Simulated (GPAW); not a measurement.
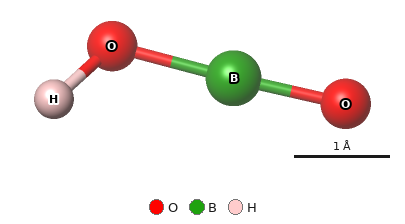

*The structure (ball-and-stick view, seen at a tilt).*

Bond lengths as drawn: B–O 1.21 to 1.32 Å and H–O 0.96 Å.

Property calculation, with input and output: BHO2

- system: BHO2, SMILES O=BO
- method: PBE/real-space grid, RKS, scalar-relativistic datasets (GPAW 26.7.0)

The geometry comes from this level: PBE0-D4/def2-TZVP.

## Input file (run_sp.py)
```python
import numpy as np
from ase import Atoms
from ase.units import Bohr, Debye
from gpaw import GPAW

# Atomic positions
positions_bohr = np.array(
              [[ -2.938713,   0.989272,   0.809748],
               [ -0.801055,   0.249444,   0.469786],
               [  1.543339,  -0.570697,   0.205224],
               [  2.196429,  -0.668018,  -1.484758]])
atoms = Atoms(['O', 'B', 'O', 'H'], positions=positions_bohr * Bohr)
atoms.center(vacuum=4.5)

# DFT calculator
dft = GPAW(mode='fd', h=0.2, xc='PBE', maxiter=100, txt='-')
atoms.calc = dft

energy = atoms.get_potential_energy()
print(f'Energy                  {energy:.5f} eV')
forces = atoms.get_forces()
print('Forces (eV/Ang)')
for symbol, f in zip(atoms.symbols, forces):
    print(f'{symbol:2} {f[0]:9.4f} {f[1]:9.4f} {f[2]:9.4f}')
dipole = atoms.get_dipole_moment() / Debye
print(f'Dipole: {np.linalg.norm(dipole):.3f} D')
homo, lumo = dft.get_homo_lumo()
print(f'HOMO = {homo:.3f} eV')
print(f'LUMO                    {lumo:.3f} eV')
print(f'Gap                     {lumo - homo:.3f} eV')
```

Hardware: 1 thread of Arm Neoverse V2, 24 GiB of memory available, shared host.

Launched with:
```bash
OMP_NUM_THREADS=1 python run_sp.py
```

## What the program printed
```
__  _  _
 | _ |_)|_||  |
 |__||  | ||/\| - 26.7.0

units:  Angstrom and eV
cores:  1
OpenMP: False

Versions:
  Python: 3.12.14
  ASE:    3.29.0
  Numpy:  2.5.5
  Scipy:  1.18.1
  Libxc:  7.0.0

        _gpaw.cpython-312-aarch64-linux-gnu.so

Input parameters:
  mode=FD(),
  h=0.2,
  maxiter=100,
  xc=XC(name='PBE')

Diagonalizing LCAO Hamiltonian
Converting LCAO to fd mode
       .----------------------------.
      /|                            |
     / |                            |
    /  |                            |
   /   |                            |
  /    |                            |
 *     |                            |
 |     |                            |
 |     |       O                    |
 |     |          B  O              |
 |     |                            |
 |     |              H             |
 |     |                            |
 |     .----------------------------.
 |    /                            /
 |   /                            /
 |  /                            /
 | /                            /
 |/                            /
 *----------------------------*

Atoms  # Å, Bohr magnetons
|   | symbol |        x |        y |        z |    initial magnetic moments |
|---|--------|----------|----------|----------|-----------------------------|
| 0 |      O | 4.500000 | 5.377000 | 5.714200 | ( 0.0000,  0.0000,  0.0000) |
| 1 |      B | 5.631200 | 4.985500 | 5.534300 | ( 0.0000,  0.0000,  0.0000) |
| 2 |      O | 6.871800 | 4.551500 | 5.394300 | ( 0.0000,  0.0000,  0.0000) |
| 3 |      H | 7.217400 | 4.500000 | 4.500000 | ( 0.0000,  0.0000,  0.0000) |

Unit cell  # Å
| periodic |         x |        y |         z |   lengths |    angles |
|----------|-----------|----------|-----------|-----------|-----------|
|       no | 11.717400 | 0.000000 |  0.000000 | 11.717400 | 90.000000 |
|       no |  0.000000 | 9.877000 |  0.000000 |  9.877000 | 90.000000 |
|       no |  0.000000 | 0.000000 | 10.214200 | 10.214200 | 90.000000 |

Number of symmetries: 1
Symmetry operations  # r_c * U_cc + t_c -> r_c
|   | kind |            matrix            |
|---|------|------------------------------|
| 0 |  E   |  1, 0, 0,  0, 1, 0,  0, 0, 1 |

BZ-sampling:
  Number of BZ points: 1
  Number of IBZ points: 1

  Monkhorst-Pack size: [1, 1, 1]
  Monkhorst-Pack shift: [0, 0, 0]

K-points  # in reciprocal-cell coordinates
|   |                                coordinates |     weight |
|---|--------------------------------------------|------------|
| 0 | (  0.00000000,   0.00000000,   0.00000000) | 1.00000000 |

Uniform wave function grid shape: (np.int64(59), np.int64(47), np.int64(51))
Spin-components: 1 (collinear spins)
Bands:           13
Projectors:      18
Spin-degeneracy: 2
Datatype:        float64

  Storage: CPU
  Wave functions: 14_707_992 bytes (14_707_992 per core)

Parallelization:
  kpt:    1
  domain: 1
  band:   1

Density:
  Valence electrons: 16.0
  Components: 1
  Grid points: [60 48 52]
  Charge: 0.0  # |e|

Potential:
  Grid points: [60 48 52]

species:
  O:
    name:    Oxygen
    Z:       8.0
    valence: 6
    core:    2
    charge:  0.0  # [|e|]
    file:    O.PBE.gz
    compensation charges:
      type: gauss
      rc: 0.21  # [Å]
      lmax: 2
    cutoffs:
      filter: 1.17  # [Å]
      core: 0.83  # [Å]
    projectors
    | kind |    occ | energy [eV] | rcut [Å] |
    |------|--------|-------------|----------|
    |   2s |  2.000 |     -23.961 |    0.688 |
    |   2p |  4.000 |      -9.029 |    0.598 |
    |    s |        |       3.251 |    0.688 |
    |    p |        |      18.182 |    0.598 |
    |    d |        |       0.000 |    0.619 |

    Using partial waves for O as LCAO basis

  B:
    name:    Boron
    Z:       5.0
    valence: 3
    core:    2
    charge:  0.0  # [|e|]
    file:    B.PBE.gz
    compensation charges:
      type: gauss
      rc: 0.20  # [Å]
      lmax: 2
    cutoffs:
      filter: 1.14  # [Å]
      core: 1.38  # [Å]
    projectors
    | kind |    occ | energy [eV] | rcut [Å] |
    |------|--------|-------------|----------|
    |   2s |  2.000 |      -9.443 |    0.635 |
    |   2p |  1.000 |      -3.606 |    0.635 |
    |    s |        |      17.768 |    0.635 |
    |    p |        |      23.605 |    0.635 |
    |    d |        |       0.000 |    0.635 |

    Using partial waves for B as LCAO basis

  H:
    name:    Hydrogen
    Z:       1.0
    valence: 1
    core:    0
    charge:  0.0  # [|e|]
    file:    H.PBE.gz
    compensation charges:
      type: gauss
      rc: 0.15  # [Å]
      lmax: 2
    cutoffs:
      filter: 0.85  # [Å]
      core: 0.53  # [Å]
    projectors
    | kind |    occ | energy [eV] | rcut [Å] |
    |------|--------|-------------|----------|
    |   1s |  1.000 |      -6.494 |    0.476 |
    |    s |        |      20.717 |    0.476 |
    |    p |        |       0.000 |    0.476 |

    Using partial waves for H as LCAO basis

Reference energy: -4763.684332  # eV

eigensolver:
  PPCG
  Converge bands: occupied
  niter=2

density mixing:
  MSR1-Mixer
  Pratt-step length: 0.05
  Maximum mixing coefficient: 0.75
  Old densities: 10
  SVD Regularization: 0.005
  Good broyden scale: 1.0
  Trust region scale: 1.0
  Backstep threshold: 4.0
  History deletion threshold: 6.0
  Fourier metric: weight=20.0, sigma=0.015

occupation numbers:
  # Zero width

FastPoissonSolver using
    Stencil: 6*3+1=19 point O(h^6) finite-difference Laplacian
    FFT axes: []
    FST axes: [np.int64(1), np.int64(2), np.int64(0)]

xc functional:
  name: PBE with 2 nearest neighbor stencil
interpolation: tri-quintic # 5. degree polynomial

Initialization done in: 0.870 s

convergence criteria:
- Maximum [total energy] change in last 3 cyles: 0.0005 eV / valence electron
- Maximum integral of absolute [dens]ity change: 0.0001 electrons / valence electron
- Maximum integral of absolute [eigenst]ate change: 4e-08 eV^2 / valence electron
maximum number of iterations: 100

SCF iterations
|iter     |     time |      energy | eigst |  dens |
|---------|----------|-------------|-------|-------|
|iter:   1| 00:00:01 |  -29.709380 | +1.21 |       |
|iter:   2| 00:00:02 |  -28.939001 | +0.08 | -0.67 |
|iter:   3| 00:00:03 |  -26.255423 | +0.27 | -0.73 |
|iter:   4| 00:00:03 |  -26.201280 | -0.40 | -1.27 |
|iter:   5| 00:00:04 |  -26.187384 | -1.22 | -1.54 |
|iter:   6| 00:00:04 |  -26.183422 | -1.70 | -1.95 |
|iter:   7| 00:00:05 |  -26.183346c| -2.55 | -2.46 |
|iter:   8| 00:00:06 |  -26.183356c| -3.60 | -3.03 |
|iter:   9| 00:00:06 |  -26.183357c| -4.43 | -3.53 |
|iter:  10| 00:00:07 |  -26.183357c| -5.15 | -4.17c|
|iter:  11| 00:00:07 |  -26.183357c| -5.88 | -4.57c|
|iter:  12| 00:00:08 |  -26.183357c| -6.54 | -5.03c|
|iter:  13| 00:00:09 |  -26.183357c| -7.23 | -5.46c|
|iter:  14| 00:00:09 |  -26.183357c| -7.64c| -5.83c|

Converged in 14 steps
SCF loop duration: 7.850 s (0.561 s/step)
Energy contributions relative to reference atoms: (reference = -4763.684332)

Energy contributions:
  Kinetic:          33.276216
  Coulomb:         -36.747478
  Zero:              1.312475
  External:          0.000000
  Xc:              -24.024570
  Entropy:           0.000000
  Spinorbit:         0.000000
  ----------------------------
  Free energy:     -26.183357
  Extrapolated:    -26.183357

dipole moment: (0.648564, -0.200798, -0.402673)  # |e|*Ang

Fermi level: -4.727
Eigenvalues  # (at kpt = [0.000, 0.000, 0.000])
| band index |      eig [eV] | occ [0-2] |
|------------|---------------|-----------|
|          0 |       -27.286 |     2.000 |
|          1 |       -24.231 |     2.000 |
|          2 |       -15.481 |     2.000 |
|          3 |       -11.193 |     2.000 |
|          4 |       -10.414 |     2.000 |
|          5 |        -9.702 |     2.000 |
|          6 |        -8.197 |     2.000 |
|          7 |        -7.876 |     2.000 |
|          8 |        -1.578 |     0.000 |
|          9 |         0.150 |     0.000 |
|         10 |         0.468 |     0.000 |
|         11 |         0.691 |     0.000 |
|         12 |         1.254 |     0.000 |

Gap: 6.297 eV
Transition (v -> c):
  (s=0, k=0, n=7, [0.00, 0.00, 0.00]) -> (s=0, k=0, n=8, [0.00, 0.00, 0.00])
No difference between direct/indirect transitions
vacuum-level: 0.000  # V
Energy                  -26.18336 eV

Forces  # eV/Ang
|        x |        y |        z |
|----------|----------|----------|
| -1.00151 |  0.28359 |  0.23276 |  # O    0
|  0.52090 | -0.20727 | -0.19694 |  # B    1
|  0.27189 | -0.19819 |  0.40329 |  # O    2
|  0.20013 | -0.05233 | -0.46607 |  # H    3

Force computation time: 0.024  # s
Forces (eV/Ang)
O    -1.0015    0.2836    0.2328
B     0.5209   -0.2073   -0.1969
O     0.2719   -0.1982    0.4033
H     0.2001   -0.0523   -0.4661
Dipole: 3.791 D
HOMO = -7.876 eV
LUMO                    -1.578 eV
Gap                     6.297 eV
```

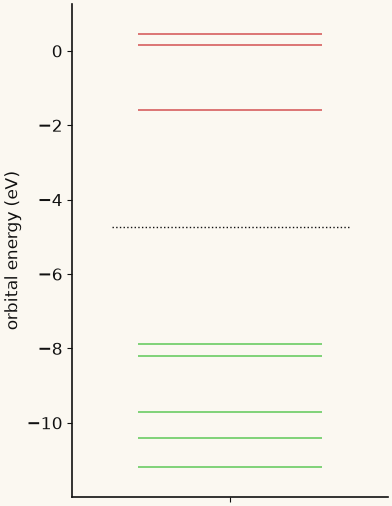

*Orbital energies near the frontier; the dotted line parts filled from empty levels, and levels within 0.02 eV of each other stand side by side.*

Highest filled −7.88 eV, lowest empty −1.58 eV, 6.30 eV apart.

## Key numbers

- outcome: converged
- energy relative to the program's reference atoms: −26.1834 eV
- largest force: 1.067 eV/Å
- HOMO: −7.88 eV
- LUMO: −1.58 eV
- dipole moment: 3.79 D
- wall time: 9.3 s
- peak memory: 0.38 GiB
